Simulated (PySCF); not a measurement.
# C6H8F2: what the fields show

Input

```
{"job": {"kind": "nmr", "xc": "PBE0", "basis": "pcSseg-1"}, "charge": 0, "multiplicity": 1}
C     -2.560575     0.219907    -0.079970
C     -1.254007     0.099541     0.009676
C     -0.317937    -0.809246     0.763703
C      0.828975     0.179812     0.459251
C      2.110310    -0.396754    -0.113033
F      1.836115    -1.214314    -1.183807
C     -0.102973     0.914655    -0.525235
F     -0.183568     2.276324    -0.355997
H     -3.014841     1.008287    -0.655355
H     -3.223108    -0.461523     0.426270
H     -0.182496    -1.772498     0.273123
H     -0.551225    -0.970558     1.813853
H      1.072891     0.815953     1.310505
H      2.631736    -1.013969     0.626179
H      2.773762     0.392533    -0.481329
H      0.129345     0.740794    -1.581149
```

Launched as:

```sh
OMP_NUM_THREADS=1 python probes_run.py task.json out
```

Geometry: GFN2-xTB.

Level of theory: PBE0/pcSseg-1, SCF density, gas phase, non-relativistic in PySCF.

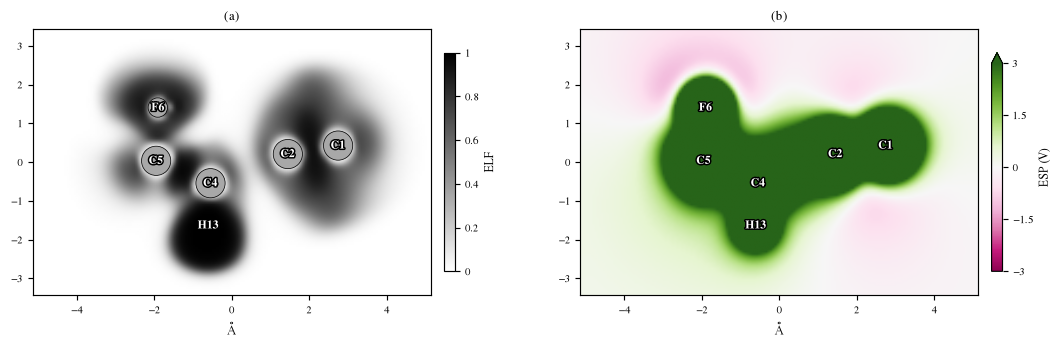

Figure 1. (a) electron localisation function; (b) molecular electrostatic potential on the plane of atoms C5, C4 and H13. Grey discs cover the atomic cores in the ELF map.

Describe what can be read from this map.

Answer. Atoms in the plane: C, F and H.
C–C (1.32 Å): the ELF peaks at about 0.95 between the atoms; a multiple bond.
C–F (1.37 Å): the ELF peaks at about 0.85 between the atoms, as expected for a shared but strongly polarised pair.
C–H (1.09 Å): the ELF climbs to about 1 towards the hydrogen, as it does in any bond to H: a covalent bond by its length.
C–C (1.52 Å): the ELF peaks at about 0.95 between the atoms: a covalent bond.
The ELF also peaks beside F6, away from the bonds: lone-pair regions.
In this plane, outside the dense part of the molecule, the potential is most negative (−1.1 V) near F6.

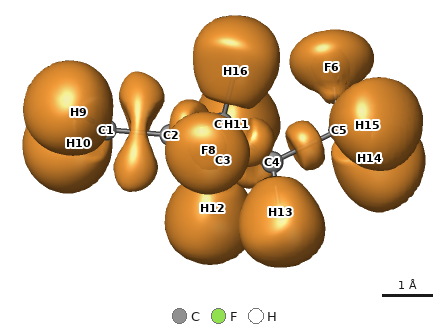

Figure 2. Isosurface of the ELF at 0.75 (orange), seen from one side. Core shells and regions of very low density are left out.

Where are the electrons localised?

Answer. The surface consists of six regions between bonded C–C atoms (shared pairs), eight regions around hydrogen nuclei and two regions on F in which the atom's valence shell and bonds are merged.

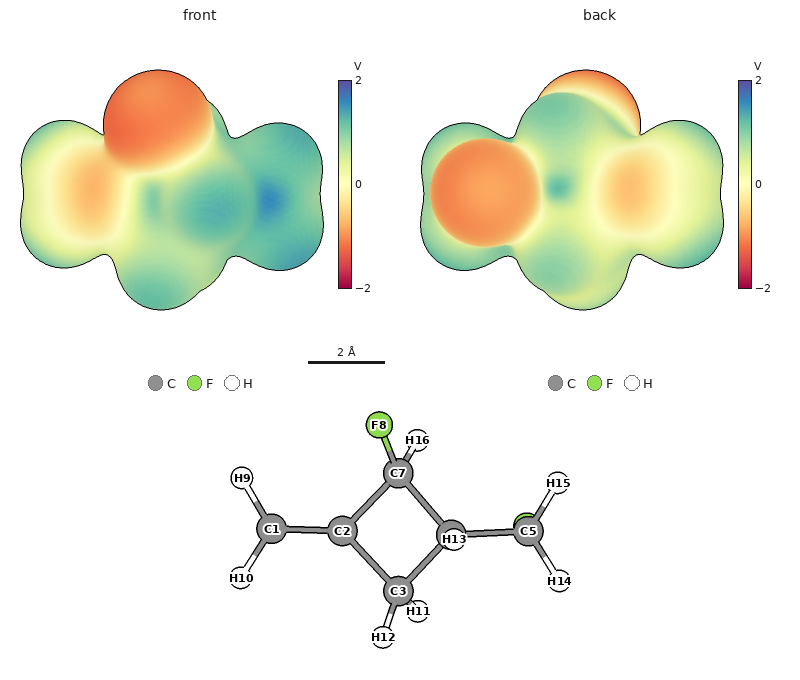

Figure 3. The molecular electrostatic potential painted on the density surface at 0.004 e/bohr³, seen from the front and from behind; red is negative and blue positive. The bare structure is drawn below in the same view.

Where is the surface potential most negative and most positive?

Answer. The most negative region (about −1.2 V) lies over F8, the most positive (about +1.5 V) over C5.

What dipole moment does the calculation give?

Answer. Its dipole moment is 1.67 D.

Run time: the PBE0/pcSseg-1 NMR shielding run behind this (16 atoms in its input) took 57 s of wall time on one thread of Arm Neoverse N1, with a peak memory of 0.94 GiB. The host was shared with other jobs.
